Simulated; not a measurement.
**Two runs on CH₅AlF₂O**

System: CH₅AlF₂O.
Method of run A: RKS wB97X-V/def2-TZVPP.

The geometry comes from this level: PBE0-D4/def2-TZVP. Text and figures count atoms from 1; the logs count them from 0 in places.

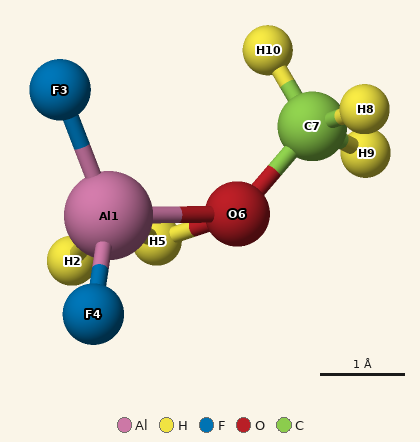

**Figure 1.** The structure as given in the input (ball-and-stick view, seen at a tilt; atoms are numbered from 1 in the order of the input). Sticks mark near contacts.

The input, run A:
```yaml
crystal:
  periodic: [false, false, false]
  atoms:
    - {symbol: Al, position_ang: [-1.435806, 0.202713, -0.201901]}
    - {symbol: H, position_ang: [-1.409535, -1.302494, 0.690448]}
    - {symbol: F, position_ang: [-1.394943, -0.059492, -1.825337]}
    - {symbol: F, position_ang: [-2.513950, 1.269591, 0.420679]}
    - {symbol: H, position_ang: [-0.455546, -0.886761, 0.796258]}
    - {symbol: O, position_ang: [0.192710, 0.157157, 0.554948]}
    - {symbol: C, position_ang: [1.497700, 0.149212, -0.004283]}
    - {symbol: H, position_ang: [1.766163, 1.166445, -0.293443]}
    - {symbol: H, position_ang: [2.204799, -0.201057, 0.748645]}
    - {symbol: H, position_ang: [1.548408, -0.495217, -0.886014]}
basis:
  gaussian: {orbitals: def2-TZVPP}
hamiltonian: {xc: {name: wB97X-V}}
```

Command:
```bash
dft run in.yaml --threads 4 --pin off --events-out ev --progress --plain --max-ram 9574MiB
```

Hardware: 4 threads of Arm Neoverse N1, 23 GiB of memory available, shared host.

Output (run A):
```
Functional definition: wB97X-V
  parameter omega = 0.3/bohr
  parameter cx = 0.167
  parameter cx1 = 0.603
  parameter cx2 = 1.194
  parameter css0 = 0.556
  parameter css1 = -0.257
  parameter cos0 = 1.219
  parameter cos1 = -1.850
  parameter b = 6.0
  parameter c = 0.01
  exchange = spin_sum(e_x_unif_sr(omega)*poly(b97_u_x, 1 - cx, cx1, cx2)) + cx*exact_x_sr(omega) + exact_x_lr(omega)
  correlation = spin_sum(e_c_pw_same_spin*poly(b97_u_same, css0, css1))
      + integral(e_c_pw_opposite_spin*poly(b97_u_opposite, cos0, cos1)) + vv10(b, c)
1226 factors; their error is unknown
288 factors; integrals over basis functions are off by at most 9.9e-6 eV
mean field evaluation 1: about -15194.0872 eV, gradient 6.2e1 eV
mean field evaluation 2: about -15193.1975 eV, gradient 7.2e1 eV
mean field evaluation 4: about -15200.1651 eV, gradient 1.9e0 eV
mean field evaluation 8: about -15200.1833 eV, gradient 4.1e-2 eV
mean field evaluation 16: about -15200.1942 eV, gradient 4.4e-5 eV
mean field -15200.19424834 eV, -558.5968355647 hartree, gradient 4.4e-5 eV, S^2 0.000000; 0 other end points of the search recorded, 0 dependent functions left out
reference -15200.19424613 eV, -558.5968354835 hartree; 25, 25 occupied and 211, 211 virtual orbitals, 1226 factors
Total energy: -15200.19424613 eV, -558.5968354835 hartree
```

The input of run B differs as follows (lines with − go, lines with + come):
```diff
-    - {symbol: Al, position_ang: [-1.435806, 0.202713, -0.201901]}
-    - {symbol: H, position_ang: [-1.409535, -1.302494, 0.690448]}
-    - {symbol: F, position_ang: [-1.394943, -0.059492, -1.825337]}
-    - {symbol: F, position_ang: [-2.513950, 1.269591, 0.420679]}
-    - {symbol: H, position_ang: [-0.455546, -0.886761, 0.796258]}
-    - {symbol: O, position_ang: [0.192710, 0.157157, 0.554948]}
-    - {symbol: C, position_ang: [1.497700, 0.149212, -0.004283]}
-    - {symbol: H, position_ang: [1.766163, 1.166445, -0.293443]}
-    - {symbol: H, position_ang: [2.204799, -0.201057, 0.748645]}
-    - {symbol: H, position_ang: [1.548408, -0.495217, -0.886014]}
+    - {symbol: Al, position_ang: [-1.541969, -0.078559, -0.164614]}
+    - {symbol: H, position_ang: [-2.504626, -0.906016, 0.766671]}
+    - {symbol: F, position_ang: [-1.286415, -0.659807, -1.705045]}
+    - {symbol: F, position_ang: [-1.467548, 1.578288, -0.037441]}
+    - {symbol: H, position_ang: [0.446736, -1.381518, 0.595826]}
+    - {symbol: O, position_ang: [0.222431, -0.445365, 0.569638]}
+    - {symbol: C, position_ang: [1.340428, 0.324562, 0.077961]}
+    - {symbol: H, position_ang: [1.018619, 1.362322, 0.097311]}
+    - {symbol: H, position_ang: [2.191014, 0.178989, 0.742587]}
+    - {symbol: H, position_ang: [1.581330, 0.027205, -0.942893]}
```

How does run B compare with run A?

With the same method and basis, run B lies 23.4 kcal/mol lower.

Output (run B):
```
Functional definition: wB97X-V
  parameter omega = 0.3/bohr
  parameter cx = 0.167
  parameter cx1 = 0.603
  parameter cx2 = 1.194
  parameter css0 = 0.556
  parameter css1 = -0.257
  parameter cos0 = 1.219
  parameter cos1 = -1.850
  parameter b = 6.0
  parameter c = 0.01
  exchange = spin_sum(e_x_unif_sr(omega)*poly(b97_u_x, 1 - cx, cx1, cx2)) + cx*exact_x_sr(omega) + exact_x_lr(omega)
  correlation = spin_sum(e_c_pw_same_spin*poly(b97_u_same, css0, css1))
      + integral(e_c_pw_opposite_spin*poly(b97_u_opposite, cos0, cos1)) + vv10(b, c)
1226 factors; their error is unknown
288 factors; integrals over basis functions are off by at most 9.2e-6 eV
mean field evaluation 1: about -15195.7849 eV, gradient 5.9e1 eV
mean field evaluation 2: about -15195.6930 eV, gradient 6.6e1 eV
mean field evaluation 4: about -15201.1807 eV, gradient 1.9e0 eV
mean field evaluation 8: about -15201.1956 eV, gradient 3.5e-2 eV
mean field evaluation 16: about -15201.2082 eV, gradient 3.2e-5 eV
mean field -15201.20815740 eV, -558.6340960356 hartree, gradient 3.2e-5 eV, S^2 0.000000; 0 other end points of the search recorded, 0 dependent functions left out
reference -15201.20815520 eV, -558.6340959545 hartree; 25, 25 occupied and 211, 211 virtual orbitals, 1226 factors
Total energy: -15201.20815520 eV, -558.6340959545 hartree
```

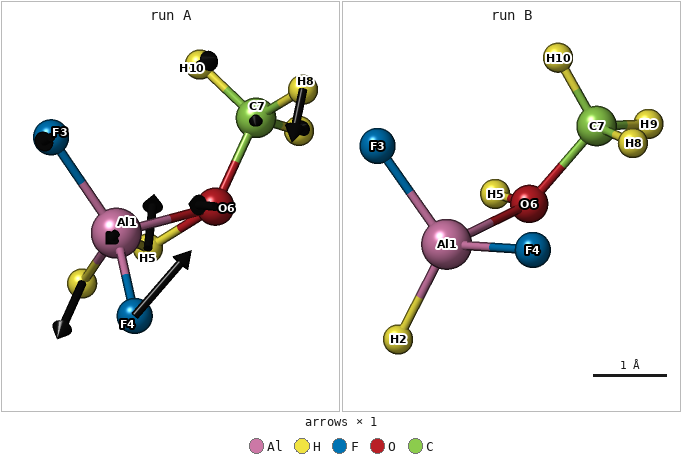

**Figure 2.** The two input geometries at one scale (ball-and-stick view, seen at a tilt). The black arrows on the first give the shifts of the atoms after the best rigid fit, at true length. The atom that moves furthest after the best rigid fit is F4 (1.22 Å). By element the largest moves are F 1.22 Å, H 1.20 Å, O 0.64 Å, Al 0.26 Å, C 0.19 Å. Among the contacts that change: Al1–H5 1.773 → 2.496 Å, H5–O6 1.252 → 0.963 Å, Al1–H2 1.750 → 1.574 Å, Al1–O6 1.796 → 1.946 Å.

The two runs side by side:

```tsv
quantity	run A	run B
outcome	converged	converged
total energy (hartree)	−558.596835	−558.634096
basis functions	236	236
wall time (shared host)	11 s	11 s
```
